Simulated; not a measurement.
# 1T-PtSeTe bilayer from above and from the side

1T-PtSeTe bilayer; a = 3.878 Å in the plane. The picture shows the structure after relaxing cell and atoms with PBE with D3(BJ) dispersion.

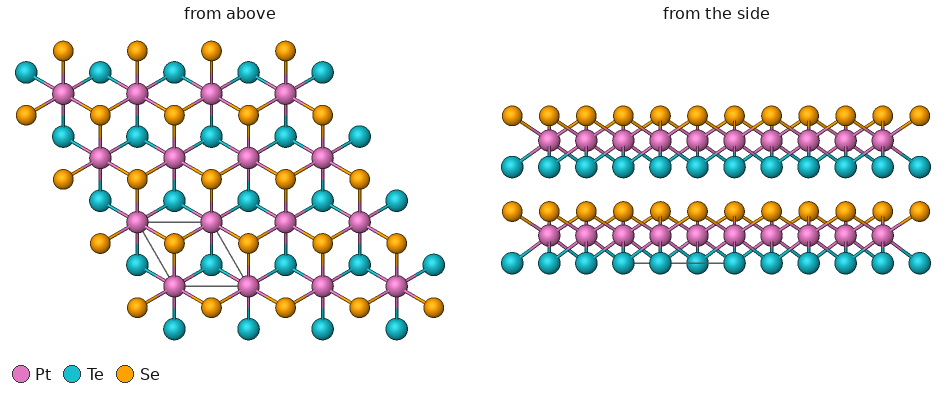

Two layers lie on one another. The gap between them, from the highest nuclei of one to the lowest of the next, measures 2.33 Å, and no bonds cross it. The closest atoms on its two sides are 3.23 Å apart. Around each Pt lie three Te and three Se, at the corners of a distorted octahedron, 2.57–2.67 Å away. Seen from above, the upper and lower neighbours of Pt show at different places, turned by about 60°, which tells the octahedron from a prism.

Run time: 2.1 min on 4 threads of Intel Xeon Platinum 8375C at 2.90GHz (Ice Lake), shared host (cell relaxation, PBE-D3(BJ), TePtSe, 6 atoms, k-mesh 12×12×1, cutoff 420 eV).
